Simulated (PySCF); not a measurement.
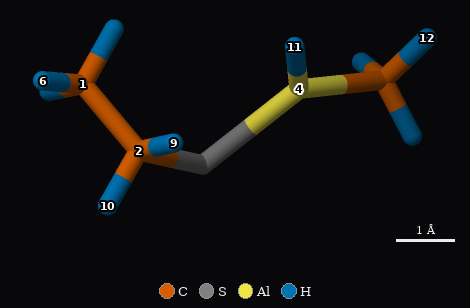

The input geometry (stick view, seen at a tilt; atoms are numbered from 1 in the order of the input). Sticks mark near contacts. Bond lengths as drawn: Al–C 1.95 Å, Al–H 1.59 Å, Al–S 2.18 Å, C–C 1.51 Å, C–H 1.10 Å and C–S 1.84 Å.

# NMR shielding calculation, with input and output: C$_{3}$H$_{9}$AlS

System: C$_{3}$H$_{9}$AlS, SMILES CC[S][AlH][CH3].
Method: GIAO WP04/pcSseg-1 NMR shielding, non-relativistic, gas phase (PySCF 2.14.0).

The geometry comes from this level: PBE0-D3(BJ)/def2-SVP. Figures and captions count atoms from 1; the log counts them from 0 in places.

## The input
```
{"job": {"kind": "nmr", "xc": "WP04", "basis": "pcSseg-1", "pop": false}, "charge": 0, "multiplicity": 1}
C     -2.449855    -0.142275    -0.109564
C     -1.633722    -0.302221     1.156494
S     -0.046290    -1.188306     0.877603
Al     1.302166     0.451786     0.367299
C      3.147996     0.022168    -0.095667
H     -3.426010     0.318539     0.113558
H     -1.930176     0.501496    -0.836311
H     -2.629245    -1.114800    -0.591193
H     -1.431346     0.673397     1.623521
H     -2.173395    -0.908433     1.899441
H      0.679262     1.915764     0.431564
H      3.726228     0.911638    -0.391207
H      3.188820    -0.700713    -0.927271
H      3.667561    -0.447972     0.756275
```

The first line tells a small driver script what to run in PySCF; the rest is the geometry in Å.

Launch command:
```bash
OMP_NUM_THREADS=1 python <driver script> task.json out
```

## The program's output
```
coarse grid: 12088 points
cycle   1  E = -770.2301659733  dE =  2.648e-02  |g| = 7.388e-01  |ddm| = 3.286e+00
cycle   2  E = -770.1315245726  dE =  9.864e-02  |g| = 9.182e-01  |ddm| = 1.547e+00
cycle   3  E = -770.3695336299  dE = -2.380e-01  |g| = 7.810e-02  |ddm| = 9.672e-01
cycle   4  E = -770.3711931056  dE = -1.659e-03  |g| = 2.585e-02  |ddm| = 1.224e-01
cycle   5  E = -770.3713639145  dE = -1.708e-04  |g| = 9.896e-03  |ddm| = 3.526e-02
cycle   6  E = -770.3713884055  dE = -2.449e-05  |g| = 2.246e-03  |ddm| = 9.869e-03
cycle   7  E = -770.3713896891  dE = -1.284e-06  |g| = 5.740e-04  |ddm| = 2.369e-03
final grid: 105608 points
cycle   8  E = -770.4126674155  dE = -2.939e-05  |g| = 8.162e-03  |ddm| = 2.051e-02
cycle   9  E = -770.4126484972  dE =  1.892e-05  |g| = 1.176e-02  |ddm| = 1.515e-02
cycle  10  E = -770.4126844331  dE = -3.594e-05  |g| = 8.298e-04  |ddm| = 9.687e-03
cycle  11  E = -770.4126846181  dE = -1.850e-07  |g| = 2.206e-04  |ddm| = 1.187e-03
cycle  12  E = -770.4126846289  dE = -1.072e-08  |g| = 7.109e-05  |ddm| = 2.100e-04
cycle  13  E = -770.4126846301  dE = -1.230e-09  |g| = 1.680e-05  |ddm| = 8.182e-05
cycle  14  E = -770.4126846302  dE = -6.753e-11  |g| = 4.619e-06  |ddm| = 1.879e-05
```

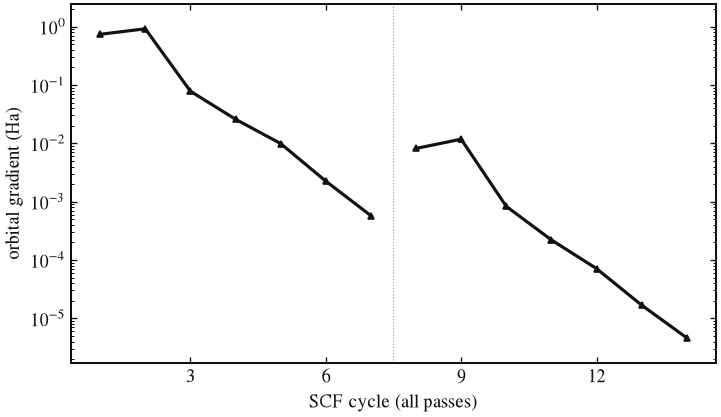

Convergence of the self-consistent field: orbital gradient against the SCF cycle. The dotted line marks the change from a coarse to the final integration grid. The first 7 cycles use a coarse grid, the final grid takes over at cycle 8, and the field converges after 14 cycles in all.

```
converged SCF energy = -770.4126846302

GIAO shielding tensors (ppm)
atom      isotropic    diamagn.    paramagn.     s11        s22        s33       span
  0 C      147.146     248.354    -101.207    129.035    140.835    171.569     42.534
  1 C      140.966     250.893    -109.927    121.966    139.846    161.086     39.119
  2 S      491.658    1065.006    -573.347    355.225    538.188    581.562    226.337
  3 Al     307.485     800.676    -493.191    251.671    331.657    339.126     87.456
  4 C      181.809     252.741     -70.932    175.958    183.620    185.850      9.892
  5 H       30.226      27.334       2.892     25.890     27.117     37.672     11.782
  6 H       30.695      32.752      -2.058     27.058     30.099     34.928      7.869
  7 H       30.256      30.008       0.247     26.704     28.717     35.346      8.643
  8 H       29.077      32.551      -3.473     23.804     28.666     34.761     10.957
  9 H       29.058      29.429      -0.371     23.159     28.160     35.857     12.698
 10 H       27.269      31.926      -4.658     24.249     26.294     31.263      7.014
 11 H       31.777      28.861       2.916     27.886     28.613     38.832     10.946
 12 H       31.710      31.018       0.692     27.445     29.904     37.780     10.335
 13 H       31.740      29.094       2.647     27.569     29.650     38.002     10.433
```

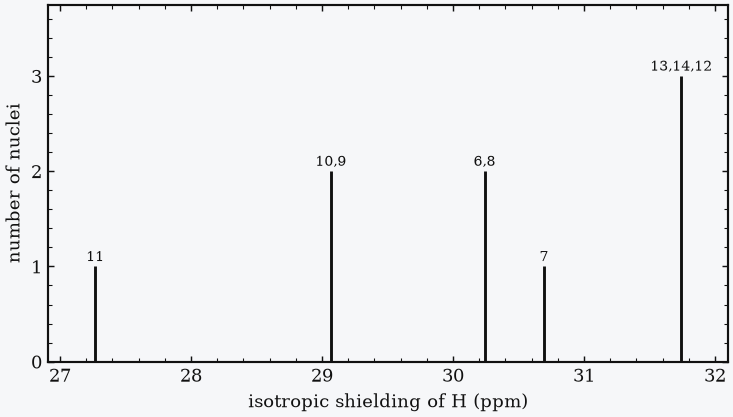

Isotropic shieldings of the hydrogen nuclei in this fixed geometry, labelled by atom number; shielding grows to the right, so chemical shift grows to the left. The least shielded is H11 (27.3 ppm), the most shielded H12 (31.8 ppm).

## Results in brief

```csv
quantity,value
outcome,converged
total energy,−770.412685 hartree
HOMO,−8.01 eV
LUMO,−2.47 eV
dipole moment,1.20 D
"isotropic shielding, C",141.0 to 181.8 ppm
"isotropic shielding, S",491.7 ppm
"isotropic shielding, Al",307.5 ppm
"isotropic shielding, H",27.3 to 31.8 ppm
hardware,"1 CPU thread, shared host"
wall time,18 s
peak memory,0.78 GiB
```

Hardware used: one thread of Arm Neoverse N1. The machine was shared with other jobs.
